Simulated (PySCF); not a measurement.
# C4H8GeSi: a tour of settings, part 2 of 2

PySCF 2.14.0. Atoms count from 0. The steps go on from the part before.

## Step 4: Nuclear shieldings: KT3/pcSseg-1 in dichloromethane

The job: settings as JSON, then the geometry in Å.

```
{"job": {"kind": "nmr", "xc": "KT3", "basis": "pcSseg-1", "solvent": "dichloromethane", "pop": false}, "charge": 0, "multiplicity": 1}
C     -3.221413    -0.309994    -0.174296
C     -2.222958     0.507396     0.118336
Si    -0.896897     1.067997    -1.097087
C      0.746156     0.655604    -0.340231
C      1.813698     0.387060     0.165871
Ge     3.480294    -0.035163     0.954533
H     -3.343972    -0.727256    -1.161397
H     -3.965019    -0.605554     0.551136
H     -2.154491     0.891425     1.129980
H     -0.963354     2.524987    -1.277641
H     -1.021428     0.359945    -2.375431
H      3.392236     0.162026     2.431125
H      3.821436    -1.457755     0.659546
H      4.535035     0.858835     0.393390
```

With the program's defaults for keys left out, this is: GIAO KT3/pcSseg-1 NMR shielding, non-relativistic, IEF-PCM dichloromethane.

The program printed:

```text
coarse grid: 54328 points
cycle   1  E = -2536.2103248684  dE = -2.574e-01  |g| = 7.484e-01  |ddm| = 3.713e+00
cycle   2  E = -2536.1102884766  dE =  1.000e-01  |g| = 9.418e-01  |ddm| = 1.408e+00
cycle   3  E = -2536.3041163476  dE = -1.938e-01  |g| = 1.375e-01  |ddm| = 1.014e+00
cycle   4  E = -2536.3033834017  dE =  7.329e-04  |g| = 1.500e-01  |ddm| = 2.175e-01
cycle   5  E = -2536.3093902275  dE = -6.007e-03  |g| = 1.881e-02  |ddm| = 1.139e-01
cycle   6  E = -2536.3094733224  dE = -8.309e-05  |g| = 9.194e-03  |ddm| = 2.479e-02
cycle   7  E = -2536.3094958986  dE = -2.258e-05  |g| = 2.433e-03  |ddm| = 8.256e-03
cycle   8  E = -2536.3094974776  dE = -1.579e-06  |g| = 6.773e-04  |ddm| = 2.729e-03
final grid: 112776 points
cycle   9  E = -2536.3095077983  dE =  2.913e-07  |g| = 1.263e-03  |ddm| = 2.324e-03
cycle  10  E = -2536.3095063424  dE =  1.456e-06  |g| = 2.604e-03  |ddm| = 3.255e-03
cycle  11  E = -2536.3095082231  dE = -1.881e-06  |g| = 3.127e-04  |ddm| = 2.151e-03
cycle  12  E = -2536.3095082508  dE = -2.770e-08  |g| = 4.888e-05  |ddm| = 2.856e-04
cycle  13  E = -2536.3095082513  dE = -5.512e-10  |g| = 1.958e-05  |ddm| = 4.732e-05
converged SCF energy = -2536.3095082513

GIAO shielding tensors (ppm)
atom      isotropic    diamagn.    paramagn.     s11        s22        s33       span
  0 C       52.572     252.375    -199.803    -58.124     55.152    160.688    218.813
  1 C       58.412     261.668    -203.256    -44.098     50.383    168.952    213.050
  2 Si     434.069     886.184    -452.115    400.837    436.587    464.783     63.946
  3 C       80.263     261.706    -181.443    -15.024    -10.144    265.957    280.981
  4 C       83.553     273.458    -189.905     -6.777     -2.569    260.005    266.782
  5 Ge    1610.217    2758.757   -1148.540   1580.140   1581.827   1668.685     88.545
  6 H       25.654      31.145      -5.490     22.313     25.140     29.510      7.198
  7 H       25.384      28.852      -3.469     22.328     24.885     28.937      6.609
  8 H       25.507      33.044      -7.536     23.592     25.026     27.905      4.313
  9 H       27.056      28.965      -1.909     23.849     25.732     31.588      7.739
 10 H       27.297      30.704      -3.406     24.215     26.137     31.541      7.326
 11 H       27.906      28.777      -0.871     21.097     23.362     39.258     18.161
 12 H       27.914      28.812      -0.898     21.142     23.313     39.286     18.145
 13 H       27.909      27.828       0.081     21.146     23.225     39.354     18.208
```

Wall time 16 s (1 thread of Intel Xeon Platinum 8488C, shared host); peak memory 0.85 GiB.

The references, computed at this level on geometries of the same kind, shield at (ppm): 1H TMS 31.74, 13C TMS 185.4, 29Si TMS 361.5. Their shielding less the atom's gives the shift. The references are single molecules in the same continuum. Atoms listed in one row are averaged.

```csv
atoms,environment,σ (ppm),δ (ppm)
C0,terminal =CH2 carbon,52.6,132.9
C1,alkene CH,58.4,127.0
C3,alkyne carbon,80.3,105.2
C4,alkyne carbon,83.6,101.9
H7,hydrogen on a terminal =CH2 carbon,25.38,6.36
H8,hydrogen on an alkene CH,25.51,6.23
H6,hydrogen on a terminal =CH2 carbon,25.65,6.09
"H9, H10",hydrogen on a silicon bonded to 2 C,27.18,4.57
"H11, H12, H13",hydrogen on a germanium bonded to C,27.91,3.83
Si2,"silicon bonded to 2 C, 2 H",434.1,-72.6
Ge5,"germanium bonded to C, 3 H",1610,–
```

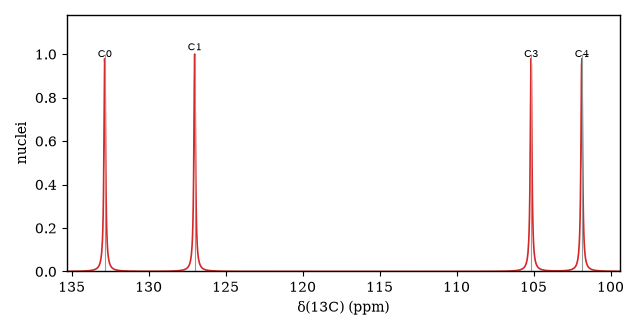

13C lines at the computed shifts, without couplings. Lines are broadened to a width of 0.12 ppm (Lorentzian).

## Step 5: NMR shieldings: X3LYP/6-31G

Settings changed since step 4:

```diff
@@ -1,2 +1,2 @@
-{"job": {"kind": "nmr", "xc": "KT3", "basis": "pcSseg-1", "solvent": "dichloromethane", "pop": false}, "charge": 0, "multiplicity": 1}
+{"job": {"kind": "nmr", "xc": "X3LYP", "basis": "6-31G", "pop": true}, "charge": 0, "multiplicity": 1}
 C     -3.221413    -0.309994    -0.174296
```

Method: GIAO X3LYP/6-31G NMR shielding, non-relativistic, gas phase.

The program printed:

```text
coarse grid: 54328 points
cycle   1  E = -2522.9853236557  dE = -8.168e-02  |g| = 4.128e-01  |ddm| = 3.572e+00
cycle   2  E = -2522.9756101092  dE =  9.714e-03  |g| = 4.514e-01  |ddm| = 1.094e+00
cycle   3  E = -2523.0380801178  dE = -6.247e-02  |g| = 3.309e-02  |ddm| = 5.659e-01
cycle   4  E = -2523.0381484968  dE = -6.838e-05  |g| = 3.090e-02  |ddm| = 6.357e-02
cycle   5  E = -2523.0384099271  dE = -2.614e-04  |g| = 5.356e-03  |ddm| = 3.087e-02
cycle   6  E = -2523.0384160121  dE = -6.085e-06  |g| = 2.781e-03  |ddm| = 7.705e-03
final grid: 112776 points
cycle   7  E = -2523.0383931821  dE =  9.382e-06  |g| = 6.638e-03  |ddm| = 7.950e-03
cycle   8  E = -2523.0383329158  dE =  6.027e-05  |g| = 1.665e-02  |ddm| = 1.965e-02
cycle   9  E = -2523.0384045186  dE = -7.160e-05  |g| = 5.465e-04  |ddm| = 1.414e-02
cycle  10  E = -2523.0384046097  dE = -9.103e-08  |g| = 5.486e-05  |ddm| = 6.314e-04
cycle  11  E = -2523.0384046105  dE = -8.331e-10  |g| = 1.128e-05  |ddm| = 6.155e-05
converged SCF energy = -2523.0384046105

GIAO shielding tensors (ppm)
atom      isotropic    diamagn.    paramagn.     s11        s22        s33       span
  0 C       67.523     254.429    -186.906    -43.572     72.629    173.511    217.083
  1 C       70.301     258.534    -188.233    -33.629     61.950    182.581    216.210
  2 Si     480.436     883.532    -403.096    444.033    485.944    511.331     67.298
  3 C       91.145     277.414    -186.269      1.023      4.932    267.479    266.456
  4 C       95.957     271.340    -175.383      9.504     13.519    264.848    255.343
  5 Ge    1895.245    2746.166    -850.921   1877.557   1879.031   1929.147     51.590
  6 H       26.804      31.587      -4.783     23.538     26.005     30.868      7.329
  7 H       26.675      29.629      -2.954     23.680     26.362     29.984      6.304
  8 H       26.775      31.898      -5.123     25.394     26.025     28.906      3.513
  9 H       28.631      29.455      -0.825     25.014     27.069     33.809      8.795
 10 H       28.874      30.926      -2.051     25.458     27.539     33.626      8.167
 11 H       29.148      30.160      -1.012     22.312     24.686     40.445     18.133
 12 H       29.148      30.215      -1.068     22.341     24.623     40.480     18.139
 13 H       29.144      29.305      -0.161     22.359     24.538     40.534     18.175
```

It took 10 s on 1 thread of Intel Xeon Platinum 8488C, shared host; peak memory 0.58 GiB.

This run: δ C0 129.6, C1 126.8, C3 106.0, C4 101.2, H7 6.47, H8 6.37 ppm.

## Step 6: Nuclear shieldings: LDA/pcSseg-1

Settings changed since step 5:

```diff
@@ -1,2 +1,2 @@
-{"job": {"kind": "nmr", "xc": "X3LYP", "basis": "6-31G", "pop": true}, "charge": 0, "multiplicity": 1}
+{"job": {"kind": "nmr", "xc": "LDA", "basis": "pcSseg-1", "pop": false}, "charge": 0, "multiplicity": 1}
 C     -3.221413    -0.309994    -0.174296
```

Level: GIAO LDA/pcSseg-1 NMR shielding, non-relativistic, gas phase.

The program printed:

```text
coarse grid: 54328 points
cycle   1  E = -2517.4674939136  dE = -2.406e-01  |g| = 1.299e+00  |ddm| = 3.856e+00
cycle   2  E = -2517.2152415759  dE =  2.523e-01  |g| = 1.684e+00  |ddm| = 1.945e+00
cycle   3  E = -2517.6043967071  dE = -3.892e-01  |g| = 3.187e-01  |ddm| = 1.527e+00
cycle   4  E = -2517.6157966650  dE = -1.140e-02  |g| = 2.639e-01  |ddm| = 4.265e-01
cycle   5  E = -2517.6324076489  dE = -1.661e-02  |g| = 6.473e-02  |ddm| = 2.099e-01
cycle   6  E = -2517.6334405365  dE = -1.033e-03  |g| = 2.120e-02  |ddm| = 7.146e-02
cycle   7  E = -2517.6335485588  dE = -1.080e-04  |g| = 8.544e-03  |ddm| = 2.216e-02
cycle   8  E = -2517.6335668721  dE = -1.831e-05  |g| = 1.626e-03  |ddm| = 7.986e-03
cycle   9  E = -2517.6335675892  dE = -7.170e-07  |g| = 5.799e-04  |ddm| = 2.186e-03
final grid: 112776 points
cycle  10  E = -2517.6335761582  dE =  1.352e-07  |g| = 9.847e-04  |ddm| = 2.048e-03
cycle  11  E = -2517.6335756150  dE =  5.432e-07  |g| = 1.790e-03  |ddm| = 2.459e-03
cycle  12  E = -2517.6335763457  dE = -7.307e-07  |g| = 4.114e-04  |ddm| = 1.615e-03
cycle  13  E = -2517.6335763885  dE = -4.278e-08  |g| = 5.248e-05  |ddm| = 2.854e-04
cycle  14  E = -2517.6335763892  dE = -7.049e-10  |g| = 1.529e-05  |ddm| = 5.039e-05
converged SCF energy = -2517.6335763892

GIAO shielding tensors (ppm)
atom      isotropic    diamagn.    paramagn.     s11        s22        s33       span
  0 C       34.985     253.192    -218.207    -85.140     30.873    159.222    244.362
  1 C       36.624     261.117    -224.493    -77.445     19.245    168.071    245.516
  2 Si     389.930     884.489    -494.559    349.458    392.880    427.452     77.994
  3 C       63.971     261.877    -197.906    -38.321    -32.982    263.214    301.535
  4 C       67.154     272.101    -204.947    -29.092    -24.753    255.307    284.399
  5 Ge    1559.891    2755.027   -1195.136   1518.894   1520.901   1639.879    120.984
  6 H       24.964      30.706      -5.742     21.362     24.660     28.870      7.508
  7 H       24.774      28.529      -3.755     21.755     24.451     28.116      6.361
  8 H       24.646      32.026      -7.380     21.985     24.424     27.528      5.544
  9 H       26.151      28.338      -2.186     22.958     24.822     30.673      7.715
 10 H       26.445      29.841      -3.396     23.324     25.321     30.690      7.366
 11 H       27.011      27.851      -0.840     19.966     22.315     38.751     18.786
 12 H       27.012      27.869      -0.857     20.000     22.258     38.780     18.780
 13 H       27.010      27.109      -0.099     20.014     22.167     38.849     18.836
```

Wall time 20 s (1 thread of Intel Xeon Platinum 8488C, shared host); peak memory 0.8 GiB.

In short: δ C0 148.3, C1 146.7, C3 119.3, C4 116.2, H8 6.63, H7 6.50 ppm.

## Step 7: Comparing the runs: NMR shifts

Shifts (ppm) of some atoms, chosen among heavy atoms and hydrogens apart, means over like atoms, with basis size and wall time:

| run | C0 | C1 | C3 | C4 | H9 | H11 | Si2 | functions | time |
| --- | --- | --- | --- | --- | --- | --- | --- | --- | --- |
| KT3/pcSseg-1 in dichloromethane | 132.9 | 127.0 | 105.2 | 101.9 | 4.57 | 3.83 | -72.6 | 173 | 16 s |
| X3LYP/6-31G | 129.6 | 126.8 | 106.0 | 101.2 | 4.39 | 4.00 | -43.4 | 92 | 10 s |
| LDA/pcSseg-1 | 148.3 | 146.7 | 119.3 | 116.2 | 4.98 | 4.26 | -75.7 | 173 | 20 s |

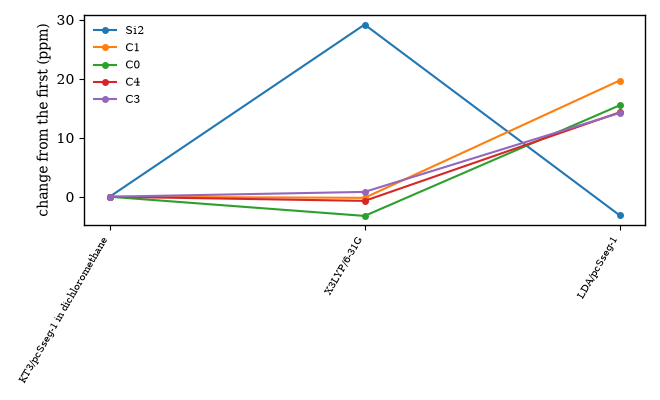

How five of the tabulated atoms move from run to run.

## Step 8: Outcome

The summary covers parts 1 to 2.

```
                                                                              quantity                             value
                                                     lowest singlet (HCTH407/6-311G**)       5.37 eV (231 nm), f = 0.002
                                              brightest single state of those computed       state 2, 5.43 eV, f = 0.034
                                    largest coupling of the table (BHandHLYP/6-311G**)        1J(Si,H) Si2–H9, -216.7 Hz
                                13C shifts against TMS (KT3/pcSseg-1, dichloromethane)    132.9, 127.0, 105.2, 101.9 ppm
1H shifts against TMS (KT3/pcSseg-1, dichloromethane, means over atoms taken as alike)  6.36, 6.23, 6.09, 4.57, 3.83 ppm
                               29Si shifts against TMS (KT3/pcSseg-1, dichloromethane)                         -72.6 ppm
                                      shieldings of Ge (KT3/pcSseg-1, dichloromethane)                    Ge5 1610.2 ppm
                                                             range of the shift of Si2                -75.7 to -43.4 ppm
```

In words: Single values in the summary come from the first run of each kind that ended normally (HCTH407/6-311G**; BHandHLYP/6-311G**; KT3/pcSseg-1), which need not be the best level. The lowest singlet, at 5.37 eV, is HOMO−1→LUMO 0.91 and is weak; of the 6 states computed, the strongest absorption comes from state 2 at 5.43 eV. In the run at BHandHLYP/6-311G**, the largest coupling of the table is Si2–H9 (mean over like pairs), -216.7 Hz, of which the Fermi-contact term gives -217.3 Hz. Couplings across rotatable bonds belong to this one conformer; where others are populated, the observed values are averages. C0 (terminal =CH2 carbon) lies farthest downfield among carbon, at 132.9 ppm; as expected for a trigonal carbon in a double bond. Among the atoms with a shift in every run: In ppm, Si2 moves most: its shift spreads over 32.3 ppm, from -75.7 (LDA/pcSseg-1) to -43.4 (X3LYP/6-31G). Spin-orbit coupling is left out, which matters for shieldings and couplings at and beside the heavy atoms. Couplings from bases without tight functions are rough.
